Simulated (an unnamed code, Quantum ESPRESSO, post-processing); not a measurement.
# Screening and band shifts of 2H-TaS2, 1 layer, part 5 of 6

Aim: how 2H-TaS2, 1 layer screens a field along its normal, and what the field does to its bands.

Quantum ESPRESSO 7.5; plane-wave DFT, PBE, GBRV ultrasoft pseudopotentials; geometry and cross-check by the unnamed code with PAW datasets.

So far. Step 12 (Potential by pp.x): The slope in the vacuum is 0.300 eV/Å for an applied 0.30 V/Å, as it should be. Step 13 (Band structure: field 0.3 V/Å): Upper empty bands that drop with the field can be states of the vacuum, held by the sawtooth; they depend on the cell's width.

## (14) Valence density

The density shows how far the electrons spill into the vacuum.

f0.rho.in reads:

```
&inputpp
  prefix = 'f0'
  outdir = './out'
  filplot = 'f0.rho.dat'
  plot_num = 0
/
```

Command:

```bash
$ OMP_NUM_THREADS=1 mpirun -n 4 pp.x -in f0.rho.in > f0.rho.out
```

Numbers of over 12 decimals in the logs are rounded to 6 here.

Log:

```text
[banner, memory and clock lines left out]
Program POST-PROC v.7.5 starts

          URL

     ./out/f0.save/

     IMPORTANT: XC functional enforced from input :
     Exchange-correlation= PBE
                           (   1   4   3   4   0   0   0)
     Any further DFT definition will be discarded
     Please, verify this is what you really want

     negative rho (up, down):  9.548E-02 0.000E+00

     Adding external electric field

     Computed dipole along edir(3) :
        Dipole               -0.0001 Ry au,         -0.0001 Debye
        Dipole field         -0.0000 Ry au,

        Potential amp.        0.0000 Ry
        Total length         37.1680 bohr

     Calling punch_plot, plot_num =   0
     Writing data to file  f0.rho.dat
     Message from routine chdens:
     namelist plot not found or invalid, exiting
```

This step gave:

* electrons by integration: 25.00 e

Mean over planes. The valence density, planar mean by z:

```
z (Å)  valence density, planar mean (e/Å³)
    4                                    0
    6                               5.2e-4
    8                                0.240
   10                                0.955
   12                                0.381
   14                              0.00242
   16                               4.8e-6
```

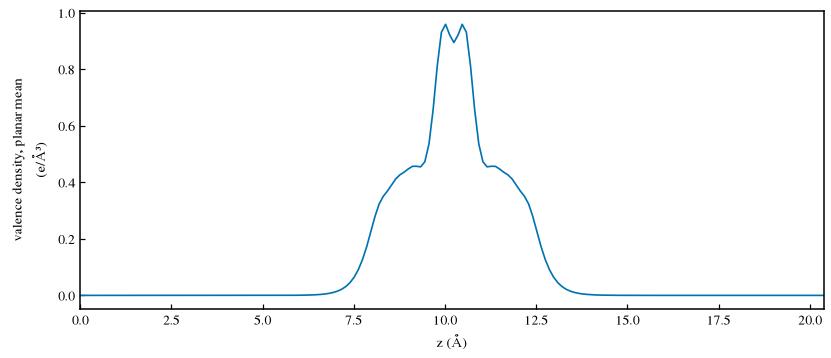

Valence density, planar mean, plotted against z.

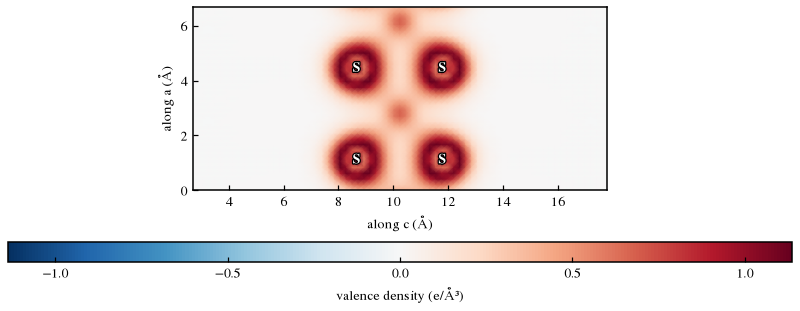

Valence density in the ca plane at fractional y = 0.667, with atoms of S within 0.2 Å of it. It is the smooth field of the valence electrons, not physical close to the nuclei. The far vacuum is left out of the map.

The density integrates to 25.000 electrons, as the 25 of the input ask.

## (15) Density by pp.x

f2.rho.in reads:

```
&inputpp
  prefix = 'f2'
  outdir = './out'
  filplot = 'f2.rho.dat'
  plot_num = 0
/
```

Command:

```bash
$ OMP_NUM_THREADS=1 mpirun -n 4 pp.x -in f2.rho.in > f2.rho.out
```

## (16) Charge moved by a field of 0.2 V/Å

This step gave:

```
largest charge moved across a plane : 0.001118 e/Å²
dipole step                         : -1.019 eV
```

The planar mean by z:

```
z (Å)  planar mean (e/Å³)
    3              4.4e-8
    4              4.5e-7
    5              4.8e-6
    6              4.7e-5
    7              3.4e-4
    8              6.5e-4
    9              2.0e-4
   10             -1.3e-4
   11              1.0e-4
   12             -1.8e-4
   13             -6.7e-4
   14             -1.2e-4
   15             -1.3e-5
   16             -1.1e-6
   17             -8.5e-8
   18             -8.0e-9
```

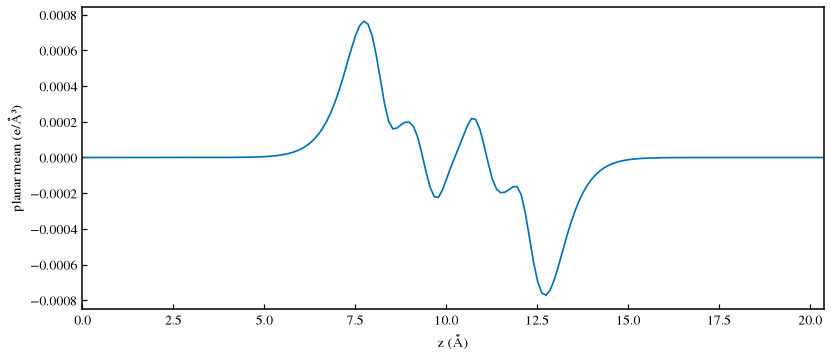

Planar mean, plotted against z.

The running integral, electrons below z by z:

```
z (Å)  running integral, electrons below z (e/Å²)
    2                                      2.1e-9
    4                                      2.2e-7
    6                                      2.4e-5
    8                                      8.3e-4
   10                                     0.00101
   12                                      9.7e-4
   14                                      4.8e-5
   16                                      3.7e-7
   18                                      2.2e-9
```

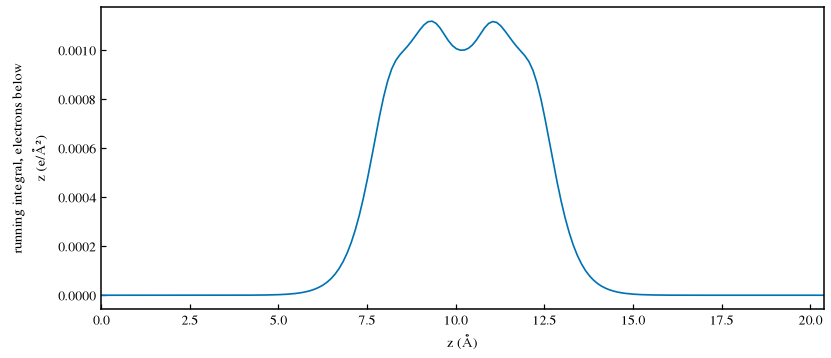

Running integral, electrons below z against z.

## (17) Polarisability from the dipole between 0 and 0.1 V/A

Read from the output:

| Item | Value |
| --- | --- |
| change of slope in the vacuum | 0.10000 eV/Å |
| polarisability a cell | 3.927 Å³ |
| sheet polarisability 4πα/A | 5.106 Å |

Change of the potential energy, second field less first against z:

```
z (Å)  change of the potential energy, second field less first (eV)
    0                                                        -0.384
    2                                                        -0.568
    4                                                        -0.368
    6                                                        -0.169
    8                                                       -0.0160
   10                                                      -0.00214
   12                                                       0.00767
   14                                                         0.123
   16                                                         0.321
   18                                                         0.521
   20                                                         0.483
```

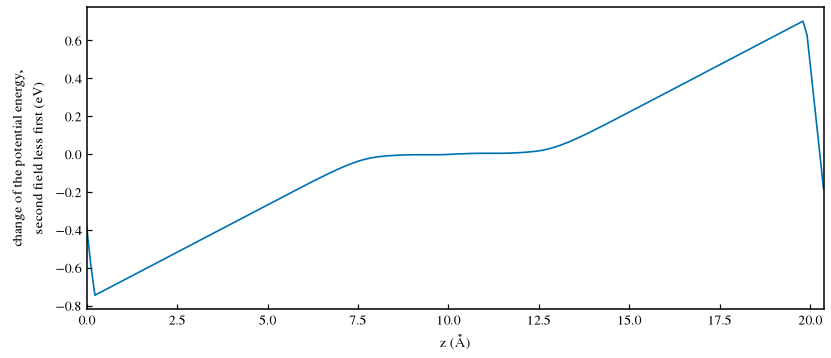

Change of the potential energy, second field less first against z.

## (18) Dipole against field

Dipole along the normal, dipole moment against applied field:

```
applied field (V/Å)  dipole along the normal, dipole moment (e·Å)
              0.000                                       -2.1e-5
              0.100                                        0.0273
              0.200                                        0.0544
              0.300                                        0.0816
```

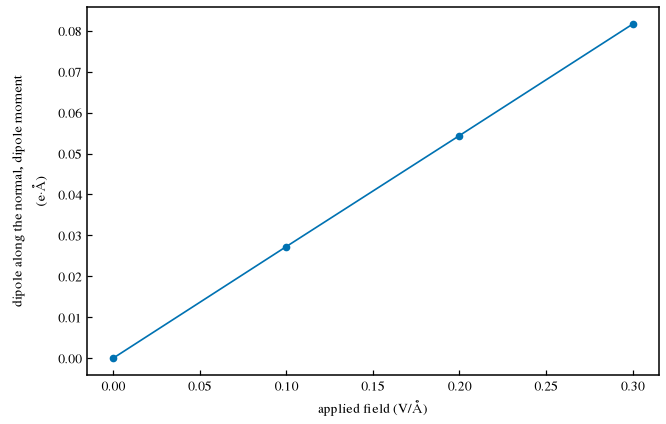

Dipole along the normal, dipole moment, plotted against applied field.

## (19) The same in the unnamed code: field 0.1 V/Å

A second code with its own PAW datasets, on the same atoms.

Level of this step: plane-wave DFT, PBE, unnamed-code PAW (unnamed code).

input.yaml reads:

```yaml
crystal:
  lattice:
    - [3.3408097527, 0.0, 0.0]
    - [-1.6704048764, 2.8932261151, 0.0]
    - [0.0, 0.0, 20.4879602444]
  atoms:
    - { symbol: S, position: [0.3333333333, 0.6666666667, 0.4237022884] }
    - { symbol: Ta, position: [0.0, 0.0, 0.4999999976] }
    - { symbol: S, position: [0.3333333333, 0.6666666667, 0.5762977139] }
kpoints:
  mp_grid: { grid: [12, 12, 1] }
hamiltonian:
  xc: pbe
scf:
  occupations: { method: fermi_dirac, width: 0.054 }
  convergence: { dr2_threshold: 1.0e-09 }
efield:
  axis: 3
  dipole_correction: true
  ramp_position: 0.97
  ramp_width: 0.04
  amplitude: 0.1
output:
  write_potential: true
  write_density: true
  volumetric_format: npy
```

Command:

```bash
$ dft run input.yaml --threads 4 --pin off --max-ram 8192MiB --backend cpu --events-out ev --progress --plain --runs-dir out
```

Log:

```text
[...]
Crystal: 3 atoms, lattice volume = 198.031 Å³
Basis set: ecut = 420 eV, 3885 PW (Γ)
Bands: 17, of which v1, the nominal top of the filled ones, is band 13 counted from 1 (12 counted from 0)
Symmetry: 6 space group operations
k-points: 19 of 144 (time reversal used)
[...]
SCF iter   1: F=—  HF=-11740.148930 eV  |F-HF|=—  |Δ(HF+E_count)|=         —  Δρ=2.74e-2  dr2=2.02e0  ethr=3.10e-3  p=0.028 e·Å  D=2.57e-2 V/Å  ΔV_dip=-0.53 eV  dr2_dipole=2.48e-5  V_vac-E_F(+/−)=7.29/5.97 eV  ⟨swp⟩=9.5  Hψ=2278  notcnv=0
[...]
SCF iter  10: F=-11739.569261 eV  HF=-11739.569261 eV  |F-HF|=4.10e-9  |Δ(HF+E_count)|=   5.04e-8  Δρ=6.56e-7  dr2=5.33e-10  ethr=4.00e-12  p=0.027 e·Å  D=2.49e-2 V/Å  ΔV_dip=-0.51 eV  dr2_dipole=1.16e-11  V_vac-E_F(+/−)=6.56/5.22 eV  ⟨swp⟩=3.2  Hψ=1389  notcnv=0
SCF 1 converged in 10 iterations: F = -11739.569261 eV  dr2 = 5.33e-10
[...]
WARN: The output density's exchange-correlation potential varies sharply where the density is thin. Do not read a vacuum level from v_tot or v_xc, or from such a field of the output density. On a cell that repeats whose density bears no net charge and no dipole along the vacuum's axis use v_es (v_loc + v_h of the components); under efield.dipole_correction with no amplitude use v_es + v_field, which holds any externa [...]
SCF converged after 10 iterations
Free energy (F): -11739.569261 eV
[...]
Internal energy: -11739.546707 eV  (E = F + TS)
E sigma→0 (E₀):  -11739.557984 eV
Entropy (-TS):   -0.022554 eV (-7.518 meV/atom)
Fermi energy:    -1.347329 eV
Dipole field:    D = 0.024859 V/Å  (p = 0.027206 e·Å, saw-weighted, corrected)
Work function:   not extracted (applied field tilts the vacuum); planar V_es + V_field profile in the machine report
[...]
--- Band table (eV; the first three rows and the last of 19) ---
  k-point 0: bands = [... 9 lower, -2.8761, -2.6685, -2.6685, -0.3192, 1.8794, 1.8794, 1.9753, 1.9753]
  k-point 1: bands = [... 9 lower, -3.2936, -2.8240, -2.4501, -0.4210, 1.8102, 1.8285, 1.9125, 2.0865]
  k-point 2: bands = [... 9 lower, -3.4703, -3.1911, -2.4295, -0.7838, 1.6437, 1.7909, 1.9024, 2.5799]
  k-point 18: bands = [... 9 lower, -4.8113, -4.0642, -3.1031, -0.6740, 0.9833, 2.8927, 3.3470, 4.4380]
```

It took 2.5 s on 4 threads; peak memory 0.49 GiB.

This step gave:

| Property | Result |
| --- | --- |
| free energy | -11739.5693 eV |
| energy at zero smearing | -11739.5580 eV |
| smearing term TS | 0.02255 eV |
| Fermi energy | -1.347 eV |
| dipole along the normal | 0.02721 e·Å |

At 0.1 V/Å the unnamed code's dipole is 0.0272 e Å against 0.0273 from pw.x.

## (20) The same in the unnamed code: field -0.1 V/Å

input.yaml is the input of step 19 with these lines changed:

```diff
@@ -21,3 +21,3 @@
   ramp_width: 0.04
-  amplitude: 0.1
+  amplitude: -0.1
 output:
```

Log:

```text
[...]
Crystal: 3 atoms, lattice volume = 198.031 Å³
Basis set: ecut = 420 eV, 3885 PW (Γ)
Bands: 17, of which v1, the nominal top of the filled ones, is band 13 counted from 1 (12 counted from 0)
Symmetry: 6 space group operations
k-points: 19 of 144 (time reversal used)
[...]
--- Band table (eV; the first three rows and the last of 19) ---
  k-point 0: bands = [... 9 lower, -2.9069, -2.6993, -2.6993, -0.3500, 1.8486, 1.8486, 1.9445, 1.9445]
  k-point 1: bands = [... 9 lower, -3.3244, -2.8548, -2.4809, -0.4518, 1.7794, 1.7977, 1.8817, 2.0557]
  k-point 2: bands = [... 9 lower, -3.5011, -3.2219, -2.4603, -0.8146, 1.6129, 1.7601, 1.8716, 2.5491]
  k-point 18: bands = [... 9 lower, -4.8421, -4.0950, -3.1339, -0.7048, 0.9526, 2.8619, 3.3162, 4.4072]
[key lines of the parts left out:]
SCF converged after 10 iterations
Free energy (F): -11739.569261 eV
Fermi energy:    -1.378121 eV
Dipole field:    D = -0.024857 V/Å  (p = -0.027203 e·Å, saw-weighted, corrected)
```

Run time: 2.5 s. Hardware: 4 threads; peak memory 0.49 GiB.

This step gave:

| Quantity | Value |
| --- | --- |
| Fermi energy | -1.378 eV |
| dipole along the normal | -0.02720 e·Å |

## (21) Dipole against field, the unnamed code

Table of dipole along the normal, dipole moment by applied field:

```
applied field (V/Å)  dipole along the normal, dipole moment (e·Å)
            -0.1000                                       -0.0272
             0.0000                                        1.5e-6
             0.1000                                        0.0272
```

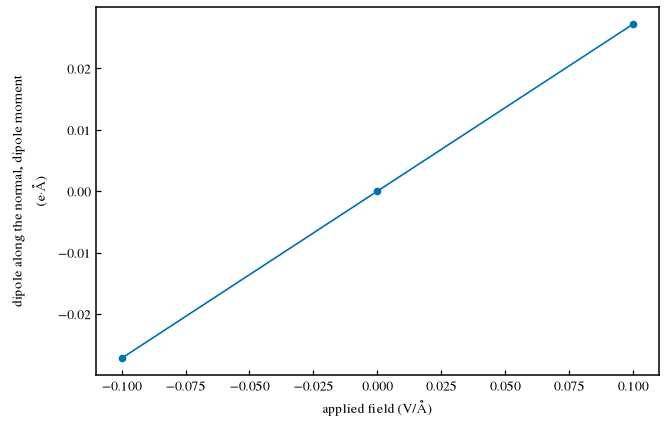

Dipole along the normal, dipole moment, plotted against applied field.

(Part 5 of 6 ends here.)

[Logs are printed without paths, hosts, clocks, repeated set-up lines and the standing remarks that a program may print on its own settings, such as how far it seeks lower states.]

[Hosts, paths, dates, database ids (printed as entryN), source tags and the programs' standing remarks are cut or masked in the printed files.]

[Maps of the electrostatic potential energy from the unnamed code leave out the sawtooth potential of an applied field or a dipole correction, so their vacuum need not be flat; planar profiles and work functions include it.]
